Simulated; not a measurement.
# LiWO2 (built on the sites of a database entry of LiMoO2): the cell at rest

Task: relax LiWO2 (built on the sites of a database entry of LiMoO2) tightly.

Program: an electronic-structure code. Level of theory: DFT PBEsol, scalar-relativistic, plane waves, norm-conserving pseudopotentials. Results are calculated unless marked as measured.

The structure was built from a prototype and need not be the compound's stable phase.

## Step 1: Starting point

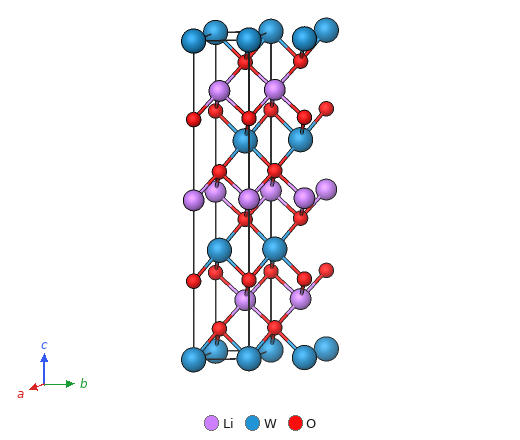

The cell as given, slightly off an axis (lithium purple, tungsten blue, oxygen red). 1×2×1 cells are drawn. This picture shows the conventional cell, with its axes. Bonds to atoms that aren't drawn are left out. Some periodic images of atoms are drawn too.

## Step 2: Probe on a coarse mesh

A quick single point on a coarse mesh tells whether the cell has a gap and how far it is from rest, which sets the k mesh and smearing that follow.

File input.yaml:

```yaml
crystal:
  lattice:
    - [1.41847, 0.81895, 5.48056]
    - [-1.41847, 0.81895, 5.48056]
    - [0.0, -1.63791, 5.48056]
  atoms:
    - { symbol: Li, position: [0.5, 0.5, 0.5] }
    - { symbol: W, position: [0.0, 0.0, 0.0] }
    - { symbol: O, position: [0.24639321, 0.24639321, 0.24639321] }
    - { symbol: O, position: [0.75360679, 0.75360679, 0.75360679] }
kpoints:
  mp_grid: { grid: [9, 9, 9] }
hamiltonian:
  xc: pbesol
  pseudopotentials: { kind: nc }
scf:
  occupations: { method: gaussian, width: 0.1 }
output:
  forces: true
  stress: true
  eigenvalues: true
```

On the command line:

```
dft run input.yaml --threads 8 --pin off --max-ram 14336MiB --backend cpu --events-out ev --progress --plain --runs-dir out
```

Numbers of over 12 decimals in the logs are rounded to 6 here.

The log of the run:

```text
[...]
--- Band table (eV; the first three rows and the last of 85) ---
  k-point 0: bands = [... 11 lower, 10.6379, 10.6379, 11.9732, 13.5659, 13.5659, 16.2516, 16.8996, 16.8996]
  k-point 1: bands = [... 11 lower, 9.8375, 10.4059, 12.1326, 13.3415, 13.9019, 16.5728, 17.0089, 17.0234]
  k-point 2: bands = [... 11 lower, 9.5380, 10.0905, 11.9766, 13.6139, 14.7860, 16.6427, 17.2652, 18.3866]
  k-point 84: bands = [... 11 lower, 9.7145, 10.3195, 12.6968, 13.4214, 13.9162, 16.5445, 17.0191, 17.4171]
[key lines of the parts left out:]
SCF converged after 8 iterations
Free energy (F): -3158.104743 eV
Fermi energy:    13.930185 eV
P = ⅓ Tr σ = -15.9480 GPa (-159.480 kbar)
```

Wall time 2.3 s (8 threads of Intel Xeon Platinum 8375C at 2.90GHz (Ice Lake), shared host); peak memory 0.63 GiB.

This run has no spin polarisation although its electron count is odd.

This step gave:

```
pressure          : -15.95 GPa
volume per atom   : 9.550 Å³
gap on the k-mesh : 0 eV
```

The coarse mesh shows no gap and a pressure of -15.9 GPa.

## Step 3: Rough relaxation

A rough relaxation comes first, because large forces or stress need no tight tolerances yet.

Edit input.yaml of step 2 so:

```diff
@@ -21 +21,6 @@
   eigenvalues: true
+relax:
+  adjacent_minimum: "off"
+  f_tol: 0.05
+  max_steps: 80
+  cell: { stress_tol: 0.5 }
```

The log of the run:

```text
[...]
Crystal: 4 atoms, lattice volume = 38.199 Å³
Basis set: ecut = 1142.878222 eV, 3355 PW (Γ), FFT grids on a1−a3, a2−a3, a3, exchange–correlation on 64×64×128 points (8 copies of the dense FFT grid, shifted against one another)
Bands: 19, of which v1, the nominal top of the filled ones, is band 15 counted from 1 (14 counted from 0)
Symmetry: 12 space group operations
[...]
cell:  # Å, volume = 35.5388 Å³
    - [1.373839, 0.793185, 5.435514]
    - [-1.373839, 0.793185, 5.435514]
    - [0, -1.586374, 5.435513]
  atoms:
    - { symbol: Li, position: [0.500000, 0.500000, 0.500000] }
    - { symbol: W, position: [0, 0, 0] }
    - { symbol: O, position: [0.246121, 0.246121, 0.246121] }
    - { symbol: O, position: [0.753879, 0.753879, 0.753879] }
[key lines of the parts left out:]
SCF converged after 5 iterations
Free energy (F): -3158.259948 eV
Fermi energy:    15.195328 eV
P = ⅓ Tr σ = -0.1256 GPa (-1.256 kbar)
```

Elapsed: 12 s, on 8 threads; peak memory 0.69 GiB.

Step by step:

| step | energy less that of the first step (eV) | largest force component (eV/Å) | pressure (GPa) | volume (Å³) |
| --- | --- | --- | --- | --- |
| 1 | 0.0000 | 0.5591 | -15.95 | 38.20 |
| 2 | -0.0934 | 0.0307 | 4.19 | 35.33 |
| 3 | -0.1513 | 0.2226 | -0.94 | 35.88 |
| 4 | -0.1551 | 0.0587 | -0.59 | 35.69 |
| 5 | -0.1558 | 0.0001 | -0.08 | 35.54 |
| 6* | -0.1552 | 0.0000 | -0.13 | 35.54 |

Relaxation steps marked * repeat the geometry before them on a plane-wave basis chosen anew for their cell, so energy and pressure can jump there.

Forces are held to the 12 operations that the run works with; a distortion that breaks them can't arise in this run.

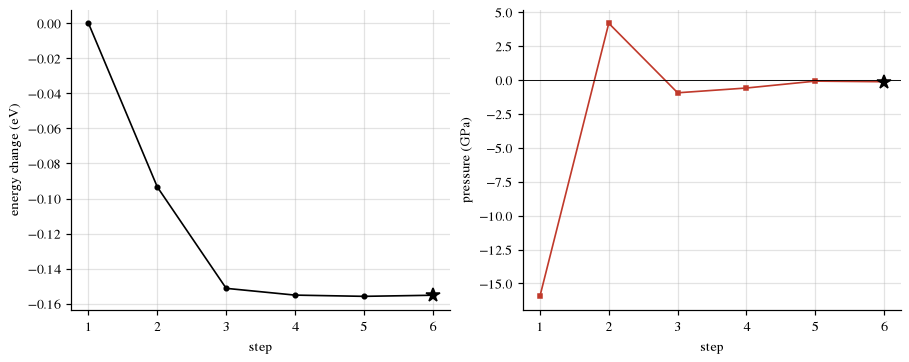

Energy and pressure along the relaxation. Stars mark steps on a basis chosen anew.

| conventional cell, symmetrised | before | after | change |
| --- | --- | --- | --- |
| a (Å) | 2.837 | 2.748 | -3.1 % |
| b (Å) | 2.837 | 2.748 | -3.1 % |
| c (Å) | 16.442 | 16.307 | -0.8 % |
| volume (Å³/atom) | 9.55 | 8.88 | -7.0 % |

The relaxed structure:

```cif
data_structure
_symmetry_space_group_name_H-M 'P 1'
_symmetry_Int_Tables_number 1
_cell_length_a 5.6623
_cell_length_b 5.6623
_cell_length_c 5.6623
_cell_angle_alpha 28.084
_cell_angle_beta 28.084
_cell_angle_gamma 28.084
_cell_volume 35.54
loop_
_atom_site_label
_atom_site_type_symbol
_atom_site_fract_x
_atom_site_fract_y
_atom_site_fract_z
_atom_site_occupancy
Li1 Li 0.50000 0.50000 0.50000 1
W2 W 0.00000 0.00000 0.00000 1
O3 O 0.24612 0.24612 0.24612 1
O4 O 0.75388 0.75388 0.75388 1
```

Numbers from this step:

- pressure: -0.1256 GPa
- volume per atom: 8.885 Å³

In this step the volume went from 9.55 to 8.88 Å³/atom.

## Step 4: Relaxation

The cell and atoms are relaxed, since residual forces and stress would shift the frequencies.

File input.yaml:

```yaml
crystal:
  lattice:
    - [1.3738391257, 0.7931847361, 5.4355137805]
    - [-1.3738391257, 0.7931847361, 5.4355137805]
    - [0.0, -1.586374431, 5.4355130569]
  atoms:
    - { symbol: Li, position: [0.5, 0.5, 0.5] }
    - { symbol: W, position: [0.0, 0.0, 0.0] }
    - { symbol: O, position: [0.2461213296, 0.2461213296, 0.2461213296] }
    - { symbol: O, position: [0.7538786704, 0.7538786704, 0.7538786704] }
kpoints:
  mp_grid: { grid: [18, 18, 18] }
hamiltonian:
  xc: pbesol
  pseudopotentials: { kind: nc }
scf:
  occupations: { method: gaussian, width: 0.1 }
output:
  forces: true
  stress: true
  eigenvalues: true
  write_density: true
  write_potential: true
  elf: true
  volumetric_format: npy
relax:
  adjacent_minimum: "off"
  f_tol: 0.005
  max_steps: 80
  cell: { stress_tol: 0.05 }
```

The log of the run:

```text
[...]
Crystal: 4 atoms, lattice volume = 35.539 Å³
Basis set: ecut = 1142.878222 eV, 3131 PW (Γ), FFT grids on a1−a2, a2, −a2+a3, exchange–correlation on 64×128×64 points (8 copies of the dense FFT grid, shifted against one another)
Bands: 19, of which v1, the nominal top of the filled ones, is band 15 counted from 1 (14 counted from 0)
Symmetry: 12 space group operations
[...]
k-points: 580 of 5832
[...]
SCF iter   1: F=—  HF=-3158.435242 eV  |F-HF|=—  |Δ(HF+E_count)|=         —  Δρ=6.21e-2  dr2=8.23e-1  ethr=3.10e-3  ⟨swp⟩=6.0  Hψ=53894  notcnv=0
[...]
SCF iter   8: F=-3158.231261 eV  HF=-3158.231261 eV  |F-HF|=4.43e-9  |Δ(HF+E_count)|=   2.06e-7  Δρ=6.61e-6  dr2=4.98e-9  ethr=3.45e-10  ⟨swp⟩=15.2  Hψ=102853  notcnv=0
SCF 1 converged in 8 iterations: F = -3158.231261 eV  dr2 = 4.98e-9
relax step   1: F+E_penalty+E_count = -3158.23126146 eV  Δ(F+E_penalty+E_count) = +0.000e0 eV  max|allowed force component| = 5.084e-2 eV/Å  Δτ_max = 0.0000 Å  P = -0.051 GPa  Ω = 35.539 Å³  (8 SCF iters, dr2 threshold 1.00e-7 eV, accepted)
Crystal: 4 atoms, lattice volume = 35.582 Å³
Basis set: ecut = 1142.878222 eV, 3143 PW (Γ), FFT grids on a1−a2, a2, −a2+a3, exchange–correlation on 64×128×64 points (8 copies of the dense FFT grid, shifted against one another)
[...]
SCF iter   5: F=-3158.231313 eV  HF=-3158.231313 eV  |F-HF|=2.35e-9  |Δ(HF+E_count)|=   7.04e-8  Δρ=2.46e-5  dr2=6.57e-8  ethr=1.38e-9  ⟨swp⟩=12.8  Hψ=101213  notcnv=0
SCF 2 converged in 5 iterations: F = -3158.231313 eV  dr2 = 6.57e-8
relax step   2: F+E_penalty+E_count = -3158.23131325 eV  Δ(F+E_penalty+E_count) = -5.179e-5 eV  max|allowed force component| = 3.917e-2 eV/Å  Δτ_max = 0.0007 Å  P = -0.312 GPa  Ω = 35.582 Å³  energy of the carried Pulay correction = -1.910e-5 eV  (5 SCF iters, dr2 threshold 4.00e-7 eV, accepted)
Crystal: 4 atoms, lattice volume = 35.546 Å³
[...]
SCF iter   4: F=-3158.231774 eV  HF=-3158.231774 eV  |F-HF|=8.27e-8  |Δ(HF+E_count)|=   2.35e-6  Δρ=5.30e-5  dr2=3.16e-7  ethr=1.38e-9  ⟨swp⟩=11.3  Hψ=103834  notcnv=0
SCF 3 converged in 4 iterations: F = -3158.231774 eV  dr2 = 3.16e-7
relax step   3: F+E_penalty+E_count = -3158.23177402 eV  Δ(F+E_penalty+E_count) = -4.608e-4 eV  max|allowed force component| = 1.813e-3 eV/Å  Δτ_max = 0.0004 Å  P = -0.079 GPa  Ω = 35.546 Å³  energy of the carried Pulay correction = -3.110e-6 eV  (4 SCF iters, dr2 threshold 4.00e-7 eV, accepted)
[...]
relax step   4: F+E_penalty+E_count = -3158.23178609 eV  Δ(F+E_penalty+E_count) = -1.206e-5 eV  max|allowed force component| = 8.882e-4 eV/Å  Δτ_max = 0.0003 Å  P = -0.005 GPa  Ω = 35.530 Å³  energy of the carried Pulay correction = +3.735e-6 eV  (4 SCF iters, dr2 threshold 1.80e-8 eV, accepted)
[...]
SCF iter   1: F=—  HF=-3158.231615 eV  |F-HF|=—  |Δ(HF+E_count)|=         —  Δρ=9.78e-6  dr2=8.26e-9  ethr=1.87e-7  ⟨swp⟩=4.5  Hψ=97253  notcnv=0
eigensolver tolerance schedule: the retry pair's looser diagonalisation over-reported the residual by 6569.52 of it (diagonalisation noise at 0.66 of the residual, at the tolerance the schedule requests for it); recorded, not acted on — ethr = c·dr2/N_el stays at c = 1.0e-1
SCF iter   2: F=—  HF=-3158.231783 eV  |F-HF|=—  |Δ(HF+E_count)|=   1.68e-4  Δρ=6.31e-6  dr2=6.44e-9  ethr=2.85e-11  ⟨swp⟩=4.2  Hψ=32160  notcnv=0
[...]
SCF iter   6: F=-3158.231783 eV  HF=-3158.231783 eV  |F-HF|=6.37e-12  |Δ(HF+E_count)|=  3.27e-11  Δρ=1.90e-7  dr2=8.76e-12  ethr=1.00e-12  ⟨swp⟩=6.2  Hψ=64588  notcnv=0
SCF 5 converged in 6 iterations: F = -3158.231783 eV  dr2 = 8.76e-12
relax step   5: F+E_penalty+E_count = -3158.23178327 eV  Δ(F+E_penalty+E_count) = +2.818e-6 eV  max|allowed force component| = 8.813e-4 eV/Å  Δτ_max = 0.0000 Å  P = -0.005 GPa  Ω = 35.530 Å³  stress off target by 9.05e-3 GPa  SCF on the basis re-selected at this cell (its energy is not comparable with the rows above)  (6 SCF iters)
[...]
SCF converged after 6 iterations
Free energy (F): -3158.231783 eV
[...]
Internal energy: -3158.226978 eV  (E = F + TS)
E sigma→0 (E₀):  -3158.229380 eV
Entropy (-TS):   -0.004806 eV (-1.201 meV/atom)
Fermi energy:    15.251046 eV
[...]
--- Forces (eV/Å), atoms counted from 1 ---
  atom   1  Li     0.00000000     0.00000000     0.00000000
  atom   2  W     -0.00000000     0.00000000    -0.00000000
  atom   3  O      0.00000000     0.00000000    -0.00088133
  atom   4  O      0.00000000    -0.00000000     0.00088133
  max |Σ_I F_I| component: 1.97e-31 eV/Å
--- Stress (GPa, compression-positive) ---
       -0.003001      -0.000000       0.000000
       -0.000000      -0.003001       0.000000
        0.000000       0.000000      -0.009045
  P = ⅓ Tr σ = -0.0050 GPa (-0.050 kbar)
--- Band table (eV; the first three rows and the last of 580) ---
  k-point 0: bands = [... 11 lower, 11.8986, 11.8986, 12.9136, 14.8686, 14.8686, 18.2404, 18.5114, 18.5114]
  k-point 1: bands = [... 11 lower, 11.6487, 11.8238, 12.9697, 14.7849, 14.9653, 18.3654, 18.4776, 18.5431]
  k-point 2: bands = [... 11 lower, 11.0176, 11.6408, 13.1025, 14.5925, 15.2379, 18.2429, 18.6321, 18.9585]
  k-point 579: bands = [... 11 lower, 11.8299, 11.8299, 13.7079, 14.9088, 14.9088, 18.4731, 18.4731, 18.6269]
--- Relaxed structure (4 steps of the walk, 4 accepted, 1 SCFs on fresh bases) ---
[...]
cell:  # Å, volume = 35.5303 Å³
    - [1.375666, 0.794240, 5.419785]
    - [-1.375666, 0.794240, 5.419785]
    - [0, -1.588484, 5.419784]
  atoms:
    - { symbol: Li, position: [0.500000, 0.500000, 0.5] }
    - { symbol: W, position: [0, 0, 0] }
    - { symbol: O, position: [0.246120, 0.246120, 0.246120] }
    - { symbol: O, position: [0.753880, 0.753880, 0.753880] }
```

The job ended after 59 s (8 threads; peak memory 1.5 GiB; 7.4 min of CPU time).

The steps of the relaxation:

| step | energy less that of the first step (eV) | largest force component (eV/Å) | pressure (GPa) | volume (Å³) |
| --- | --- | --- | --- | --- |
| 1 | 0.0000 | 0.0508 | -0.05 | 35.54 |
| 2 | -0.0001 | 0.0392 | -0.31 | 35.58 |
| 3 | -0.0005 | 0.0018 | -0.08 | 35.55 |
| 4 | -0.0005 | 0.0009 | 0.00 | 35.53 |
| 5* | -0.0005 | 0.0009 | -0.01 | 35.53 |

Relaxation steps marked * repeat the geometry before them on a plane-wave basis chosen anew for their cell, so energy and pressure can jump there.

The run keeps the 12 symmetry operations that it works with, so distortions that break them were not tested.

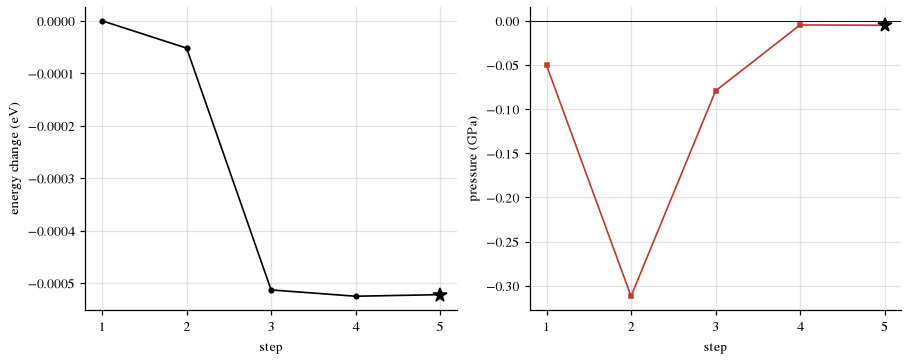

Energy and pressure along the relaxation. Stars mark steps on a basis chosen anew.

| conventional cell, symmetrised | before | after | change |
| --- | --- | --- | --- |
| a (Å) | 2.748 | 2.751 | +0.1 % |
| b (Å) | 2.748 | 2.751 | +0.1 % |
| c (Å) | 16.307 | 16.259 | -0.3 % |
| volume (Å³/atom) | 8.88 | 8.88 | -0.0 % |

Final coordinates:

```xyz
4
Lattice="1.3757 0.7942 5.4198 -1.3757 0.7942 5.4198 0.0000 -1.5885 5.4198" Properties=species:S:1:pos:R:3 pbc="T T T"
Li    0.0000    0.0000    8.1297
W     0.0000    0.0000    0.0000
O     0.0000    0.0000    4.0017
O     0.0000    0.0000   12.2576
```

Numbers from this step:

```
pressure        : -0.005016 GPa
volume per atom : 8.883 Å³
```

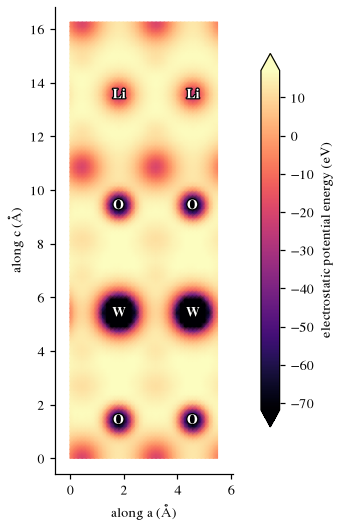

Electrostatic potential energy in the ac plane of the conventional cell at fractional y = 0.333, with atoms of Li and W and O within 0.2 Å of it. With pseudopotentials it is smooth inside the atoms' cores, unlike the true potential.

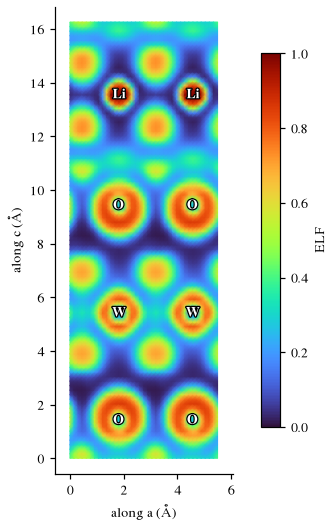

ELF in the ac plane of the conventional cell at fractional y = 0.333, with atoms of Li and W and O within 0.2 Å of it. It is the smooth field of the valence electrons, not physical close to the nuclei.

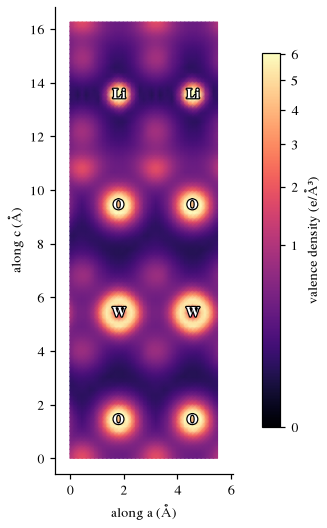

Valence density in the ac plane of the conventional cell at fractional y = 0.333, with atoms of Li and W and O within 0.2 Å of it. It is the smooth field of the valence electrons, not physical close to the nuclei. The colour scale is stretched toward low values.

In this step the volume went from 8.88 to 8.88 Å³/atom.

## Step 5: Tight relaxation

Phonons need a cell at rest on their own settings, so the relaxation is repeated with tight tolerances on forces and stress, using the mesh and the filling of the phonon run that follows.

File input.yaml:

```yaml
crystal:
  lattice:
    - [1.3756663576, 0.7942396938, 5.419784733]
    - [-1.3756663576, 0.7942396938, 5.419784733]
    - [0.0, -1.5884843319, 5.4197840084]
  atoms:
    - { symbol: Li, position: [0.5, 0.5, 0.5] }
    - { symbol: W, position: [0.0, 0.0, 0.0] }
    - { symbol: O, position: [0.2461197865, 0.2461197865, 0.2461197865] }
    - { symbol: O, position: [0.7538802135, 0.7538802135, 0.7538802135] }
kpoints:
  mp_grid: { grid: [18, 18, 18] }
hamiltonian:
  xc: pbesol
  pseudopotentials: { kind: nc }
scf:
  occupations: { method: methfessel_paxton, width: 0.2 }
output:
  forces: true
  stress: true
  eigenvalues: true
relax:
  adjacent_minimum: "off"
  f_tol: 0.001
  max_steps: 60
  cell: { stress_tol: 0.01 }
```

The log of the run:

```text
[...]
Crystal: 4 atoms, lattice volume = 35.530 Å³
Basis set: ecut = 1142.878222 eV, 3143 PW (Γ), FFT grids on a1−a3, a2−a3, a3, exchange–correlation on 64×64×128 points (8 copies of the dense FFT grid, shifted against one another)
Bands: 19, of which v1, the nominal top of the filled ones, is band 15 counted from 1 (14 counted from 0)
Symmetry: 12 space group operations
[...]
--- Relaxed structure (3 steps of the walk, 3 accepted, 1 SCFs on fresh bases) ---
[...]
cell:  # Å, volume = 35.5273 Å³
    - [1.375601, 0.794202, 5.419850]
    - [-1.375601, 0.794202, 5.419850]
    - [0, -1.588408, 5.419849]
  atoms:
    - { symbol: Li, position: [0.500000, 0.500000, 0.500000] }
    - { symbol: W, position: [0, 0, 0] }
    - { symbol: O, position: [0.246116, 0.246116, 0.246116] }
    - { symbol: O, position: [0.753884, 0.753884, 0.753884] }
[key lines of the parts left out:]
SCF converged after 8 iterations
Free energy (F): -3158.229711 eV
Fermi energy:    15.259626 eV
P = ⅓ Tr σ = -0.0023 GPa (-0.023 kbar)
```

Elapsed: 36 s, on 8 threads; peak memory 1.5 GiB.

Little changed from the start: no atom moved by 0.005 Å and no cell edge by 0.1 %.

Numbers from this step:

| Item | Value |
| --- | --- |
| pressure | -0.002315 GPa |
| volume per atom | 8.882 Å³ |

The largest force component left is 0.27 meV/Å and the pressure is -0.002 GPa, within the tolerances set. The cell now holds 8.88 Å³/atom.

## Step 6: Results

```json
{
  "space group after relaxation (within 0.01 Å)": "R-3m",
  "lattice constant a": "2.751 Å",
  "lattice constant b": "2.751 Å",
  "lattice constant c": "16.260 Å",
  "volume per atom": "8.88 Å³"
}
```

In words: The largest force component left is 0.27 meV/Å and the pressure is -0.002 GPa, within the tolerances set. The cell now holds 8.88 Å³/atom. The relaxation keeps the symmetry of its start, so it says nothing on stability against lower symmetry. The runs are without spin polarisation, although the cell has an odd electron count. Spin-orbit coupling is left out, which can matter for the heavy elements here. The starting cell was built on a prototype and not taken from a measurement, so the phase need not exist.

[Logs are printed without paths, hosts, clocks, repeated set-up lines and the standing remarks that a program may print on its own settings, such as how far it seeks lower states.]

[Hosts, paths, dates, database ids (printed as entryN), source tags and the programs' standing remarks are cut or masked in the printed files.]
